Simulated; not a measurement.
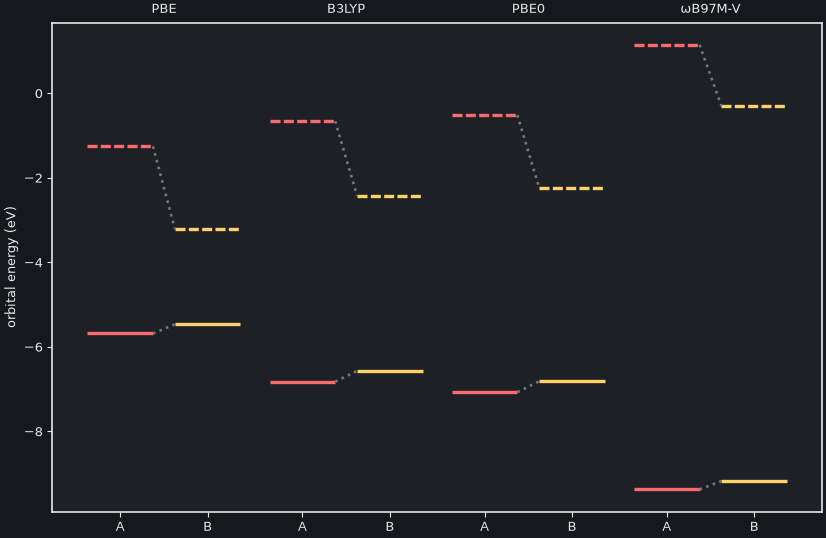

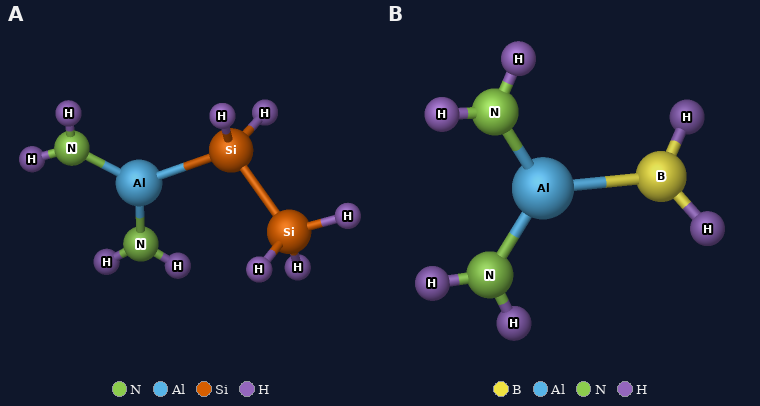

One change: A, AlSi₂N₂H₉ (SMILES [NH2][Al]([NH2])[SiH2][SiH3]), becomes B, AlBN₂H₆ (SMILES [BH2][Al]([NH2])[NH2]). Si₂H₅ on Al is replaced by BH₂. HOMO (solid) and LUMO (dashed) computed in def2-TZVPP at PBE0-D4/def2-TZVP geometries, both minima by their frequencies, gas phase. Empty levels above zero depend strongly on the basis.

What does the change do to HOMO and LUMO?

PBE: the HOMO rises by 0.22 eV, the LUMO falls by 1.96 eV, and the separation goes from 4.43 to 2.25 eV. B3LYP: the HOMO rises by 0.25 eV, the LUMO falls by 1.77 eV, and the separation goes from 6.16 to 4.14 eV. PBE0: the HOMO rises by 0.26 eV, the LUMO falls by 1.72 eV, and the separation goes from 6.55 to 4.57 eV. ωB97M-V: the HOMO rises by 0.20 eV, the LUMO falls by 1.45 eV, and the separation goes from 10.52 to 8.87 eV.

Do the functionals agree on the effect?

They agree on the direction for both levels; the HOMO shift lies between 0.20 and 0.26 eV and the LUMO shift between −1.96 and −1.45 eV, while the separations themselves differ by up to 6.6 eV between functionals.

Note: one conformer of each flexible molecule.
